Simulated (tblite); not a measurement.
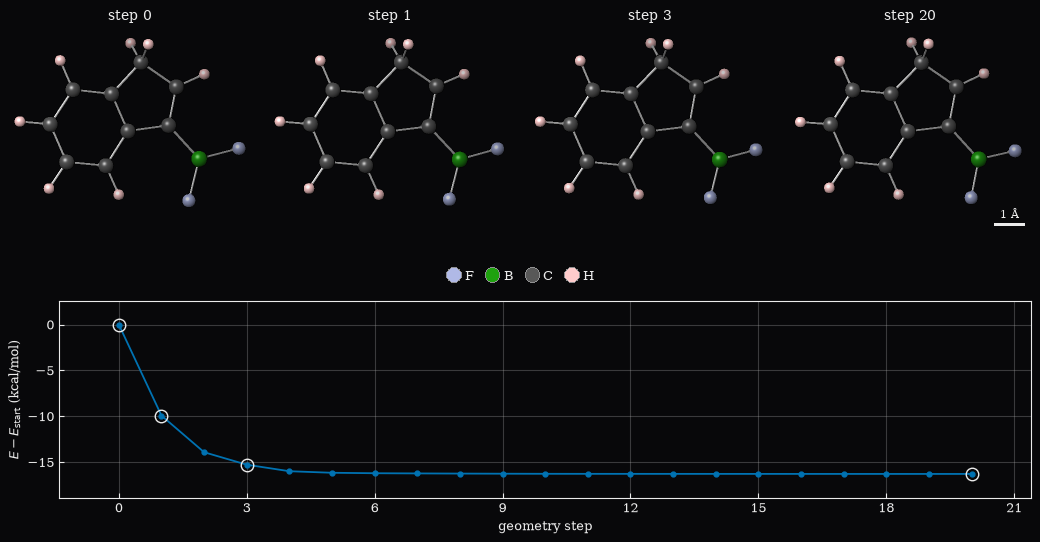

Frames of a relaxation of C9H7BF2, marked on the history of the run. A ball-and-stick model, seen at a tilt.

Level of theory: GFN2-xTB geometry optimisation, gas phase (tblite 0.8.0). 

**What happens along the run?**

Over 20 geometry steps the energy falls by 16.3 kcal/mol. The largest move after the best rigid fit is that of an F atom, 0.15 Å. By element the largest moves are F 0.15 Å, H 0.05 Å, C 0.03 Å, B 0.02 Å. Among the contacts that change: B–F 1.453 → 1.324 Å, C–C 1.324 → 1.355 Å, C–C 1.377 → 1.403 Å, C–H 1.118 → 1.093 Å. Among the angles between lasting bonds that change: H–C–H 111.8° → 107.0°, F–B–F 118.1° → 113.5°, F–B–C 121.6° → 124.7°. Cost: 0.3 s on 1 thread of Arm Neoverse N1, on a shared host. From step 0 to 1: F atoms move most (0.05 Å), energy −9.92 kcal/mol. From step 1 to 3: an F atom moves most (0.07 Å), energy −5.35 kcal/mol. From step 3 to 20: an F atom moves most (0.04 Å), energy −1.01 kcal/mol.

```
step  E − E(0), kcal/mol
   0                0.00
   1               -9.92
   2              -13.91
   3              -15.27
   4              -15.98
   5              -16.15
   6              -16.20
   7              -16.22
   8              -16.24
   9              -16.25
  10              -16.27
  11              -16.27
  12              -16.27
  13              -16.27
  14              -16.27
  15              -16.28
  16              -16.28
  17              -16.28
  18              -16.28
  19              -16.28
  20              -16.28
```
